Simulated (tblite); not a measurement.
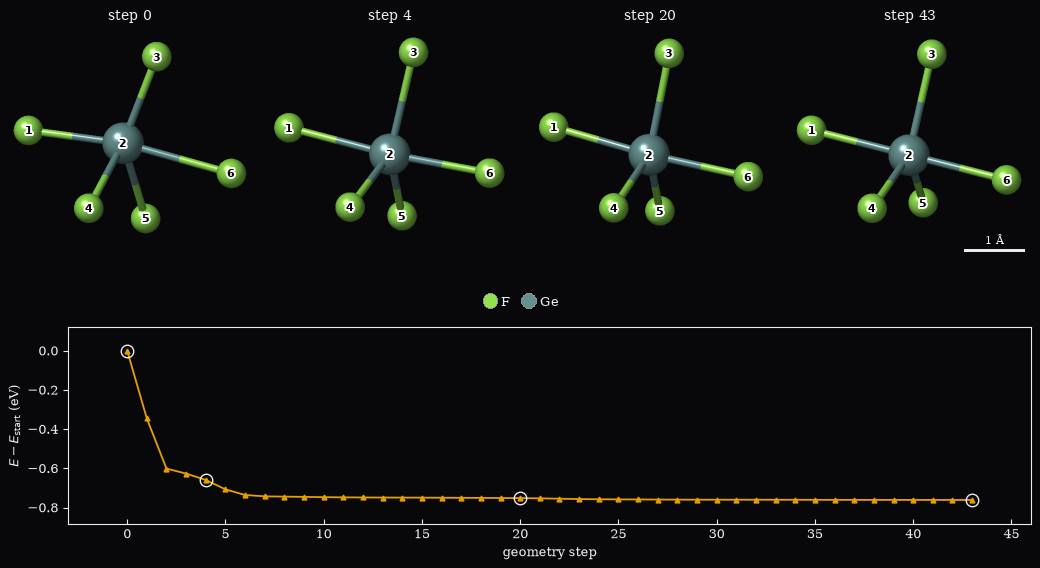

Frames of a relaxation of GeF₅ (charge −1), marked on the history of the run. A ball-and-stick model, seen at a tilt.

All numbers below come from GFN2-xTB geometry optimisation, gas phase (tblite 0.8.0). 

Q: Describe the path.

A: After 43 geometry steps the energy has fallen by 0.761 eV. F5 moves most after the best rigid fit: 0.30 Å. Largest moves by element: F 0.30 Å, Ge 0.25 Å. Among the contacts that change: Ge2–F6 1.949 → 1.766 Å, F1–Ge2 1.658 → 1.766 Å, Ge2–F5 1.865 → 1.757 Å, Ge2–F3 1.653 → 1.758 Å. Among the angles between lasting bonds that change: F4–Ge2–F5 100.4° → 120.0°, F3–Ge2–F5 138.9° → 120.0°, F1–Ge2–F3 106.7° → 90.0°. From step 0 to 4: Ge2 moves most (0.23 Å), energy −0.659 eV. From step 4 to 20: F5 moves most (0.11 Å), energy −0.093 eV. From step 20 to 43: F atoms move most (0.16 Å), energy −0.009 eV.

| step | E − E(0), eV |
| --- | --- |
| 0 | 0.0000 |
| 1 | -0.3458 |
| 2 | -0.6016 |
| 3 | -0.6268 |
| 4 | -0.6594 |
| 5 | -0.7075 |
| 6 | -0.7361 |
| 7 | -0.7429 |
| 8 | -0.7444 |
| 9 | -0.7458 |
| 10 | -0.7471 |
| 12 | -0.7488 |
| 13 | -0.7491 |
| 15 | -0.7497 |
| 17 | -0.7505 |
| 19 | -0.7514 |
| 20 | -0.7520 |
| 22 | -0.7550 |
| 24 | -0.7580 |
| 26 | -0.7589 |
| 27 | -0.7594 |
| 29 | -0.7602 |
| 31 | -0.7602 |
| 33 | -0.7604 |
| 34 | -0.7605 |
| 36 | -0.7609 |
| 38 | -0.7611 |
| 40 | -0.7612 |
| 41 | -0.7613 |
| 43 | -0.7613 |

The GFN2-xTB geometry optimisation behind this (6 atoms in its input) needed 0.22 s (wall time) on one thread of Arm Neoverse N1, with a peak memory of 0.18 GiB. The host was shared with other jobs, which can slow a run.
